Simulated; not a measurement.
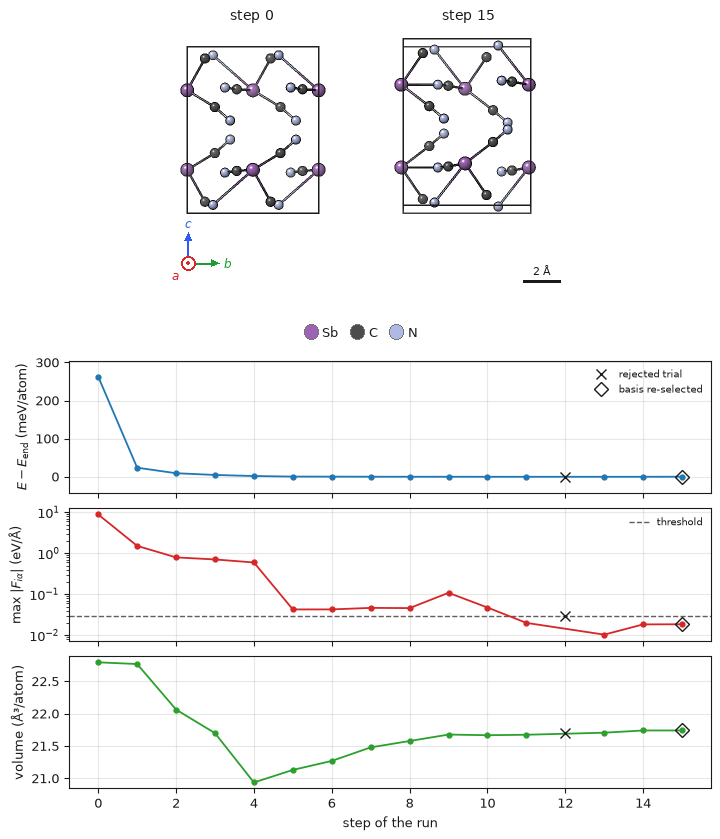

First and last geometry of a relaxation of solid SbC3N3 (a generated structure, set up in C2), with the history of the run. Style: ball-and-stick. Shown: the conventional cell (2 times the calculation's cell), along the a axis. Lengths and directions refer to the drawn axes.

The start is a swapped structure.

These are results of an electronic-structure code, DFT, PAW plane waves, r2SCAN, not measurements.

Input
```yaml
crystal:
  lattice:
    - [4.814497, 3.614802, 0.0]
    - [4.814497, -3.614802, 0.0]
    - [1.815333, 0.0, -9.168101]
  atoms:
    - { symbol: Sb, position: [0.2904, 0.2904, 0.7384] }
    - { symbol: Sb, position: [0.7096, 0.7096, 0.2616] }
    - { symbol: C, position: [0.439, 0.019, 0.638] }
    - { symbol: C, position: [0.981, 0.561, 0.362] }
    - { symbol: "N", position: [0.379, 0.987, 0.051] }
    - { symbol: "N", position: [0.013, 0.621, 0.949] }
    - { symbol: C, position: [0.99, 0.236, 0.745] }
    - { symbol: C, position: [0.764, 0.01, 0.255] }
    - { symbol: "N", position: [0.795, 0.221, 0.755] }
    - { symbol: "N", position: [0.779, 0.205, 0.245] }
    - { symbol: "N", position: [0.515, 0.861, 0.557] }
    - { symbol: "N", position: [0.139, 0.485, 0.443] }
    - { symbol: C, position: [0.348, 0.078, 0.93] }
    - { symbol: C, position: [0.922, 0.652, 0.07] }
  symmetry: { tolerance: 0.0003 }
kpoints:
  mp_grid: { grid: [4, 4, 2], shift: [0, 0, 0] }
magnetization:
  spin_polarized: false
scf:
  occupations: { method: fermi_dirac }
  lower_state_search: "off"
hamiltonian:
  pseudopotentials: { kind: paw }
  xc: r2scan
basis:
  ecutwfc: 500
  fft_grid_basis: typed
relax:
  max_steps: 40
  cell: { p_target: 0.0 }
  f_tol: 0.03
output:
  forces: true
  stress: true
  eigenvalues: true
  populations: true
  elf: true
  write_potential: true
  volumetric_format: npy
  dos:
    e_range: [-12, 8]
    de: 0.05
    projected: { site_lists: { C: [C], "N": ["N"], Sb: [Sb] } }
  bader: false
checkpoint:
  read: saved_state
```

Launched with:
```bash
dft run input.yaml --threads 2 --pin off --max-ram 3584MiB --backend cpu --events-out ev --progress --plain --runs-dir out
```

Question: Read the history and describe the run.

Answer: It converged. The largest moves relative to the cell, 0.43 Å, are those of N5 and N6. N6 goes roughly along [−1 3 −2]. By element the largest moves are N 0.43 Å, Sb 0.30 Å, C 0.29 Å. Cell: a 9.629 → 9.416 Å (−2.2 %), b 7.230 → 7.015 Å (−3.0 %), c 9.346 → 9.261 Å (−0.9 %), β 101.2° → 95.7°. Volume −4.6 %. Among the contacts that change: Sb1–N9 2.974 → 2.642 Å, Sb1–C7 1.916 → 2.200 Å, Sb1–N6 2.994 → 2.737 Å, Sb1–C3 1.937 → 2.187 Å. Bond angles that change, for instance: C3–Sb1–C7 91.4° → 85.2°, C7–Sb1–C13 91.3° → 86.0°, Sb1–C13–N5 169.3° → 174.2°. The space group stays C2 (No. 5). The energy falls by 263 meV per atom in 13 accepted moves (15 points after the start). Largest force component: 8.9 eV/Å at the start, 0.019 eV/Å at the end. Pressure: 0.57 GPa at the start and 0.02 GPa at the end. The line search rejected the trial step at point 12 of the run, counted from 0. At 1 point the geometry stayed and the basis and grid were re-selected for the new cell (energy shift of 0.2 meV per atom at most each time).

```
step  E − E(0), meV/atom  largest force component, eV/Å  pressure, GPa  volume, Å³/atom                      note
   0                0.00                         8.8835           0.57           22.794                          
   1             -239.02                         1.5240           0.21           22.767                          
   2             -253.55                         0.7984           0.59           22.064                          
   3             -258.11                         0.7109           0.73           21.699                          
   4             -260.91                         0.5997          -0.54           20.937                          
   5             -262.41                         0.0429           0.10           21.131                          
   6             -262.54                         0.0430          -0.06           21.270                          
   7             -262.74                         0.0468           0.01           21.479                          
   8             -262.81                         0.0463          -0.03           21.578                          
   9             -262.86                         0.1091          -0.11           21.678                          
  10             -262.89                         0.0478          -0.06           21.668                          
  11             -262.91                         0.0202          -0.01           21.675                          
  12             -262.88                         0.0292           0.04           21.705                  rejected
  13             -262.92                         0.0104           0.01           21.706                          
  14             -262.91                         0.0185           0.01           21.741                          
  15             -262.74                         0.0187           0.02           21.741  same geometry, new basis
```

Timing: the run behind this (14 atoms in its input) needed 4 min (wall time) on 2 threads of Intel Xeon 6975P-C (Granite Rapids). The host was shared, and the program was a development build.
